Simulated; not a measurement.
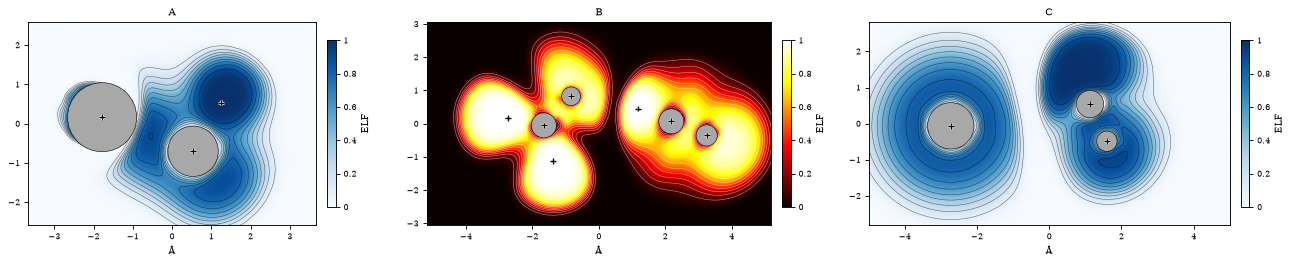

The electron localisation function of 3 systems, each on a plane through atoms (crosses mark nuclei in the plane; grey discs cover the cores).

All numbers below come from an electronic-structure code, RKS PBE0-D4/def2-TZVPPD.

System 1: BrHLi (charge +1), the molecular plane. Geometry: PBE0-D4/def2-TZVP.

```xyz
3

Li    0.1521    0.2641   -1.7639
Br   -0.3706   -0.6435    0.4786
H     0.2186    0.3794    1.2852
```

System 2: CH2O···HCN, the molecular plane. Geometry: PBE0-D4/def2-TZVP.

```xyz
7

C    -0.1763    0.1084   -1.6430
O    -0.6172    0.7089   -0.7034
H     0.5233   -0.7400   -1.5205
H    -0.4502    0.3769   -2.6797
C     0.2292   -0.1392    2.1656
N     0.6267   -0.5601    3.1552
H    -0.1356    0.2451    1.2260
```

System 3: Br···CO (SMILES [Br-].[C-]#[O+]) (charge −1), the molecular plane. Geometry: rigid move from PBE0-D4/def2-TZVP.

```yaml
atoms:
  - { symbol: Br, position_ang: [0.0316, -0.0133, -2.2048] }
  - { symbol: C, position_ang: [0.4552, -0.1919, 1.6699] }
  - { symbol: O, position_ang: [-0.5093, 0.2147, 2.0988] }
```

### Match each panel to its system.

Panel A is system 1, BrHLi: the plane holds Li, Br and H. Li–Br (2.48 Å): the ELF peaks at about 0.90 in the valence shell of Br, 1.1 Å from its nucleus, and falls to about 0 next to Li (an ionic contact with no shared pair). Panel B is system 2, CH2O···HCN: the plane holds C, O, H and N. O2···H7 (2.04 Å): the ELF dips to about 0.05 between them. Panel C is system 3, Br···CO: the plane holds Br, C and O. C2···Br1 (3.90 Å): the ELF dips to about 0 between them: a non-bonded, intermolecular contact.

Run times: 3 timed runs behind this (PBE0-D4/def2-TZVPPD; inputs of 3 to 7 atoms) took 0.85 to 2.3 s of wall time each, on 2 threads (processor not recorded). Launch command: `dft run in.yaml --threads 2 --pin off --events-out ev --progress --plain --max-ram 5222MiB`. The program was a development build.
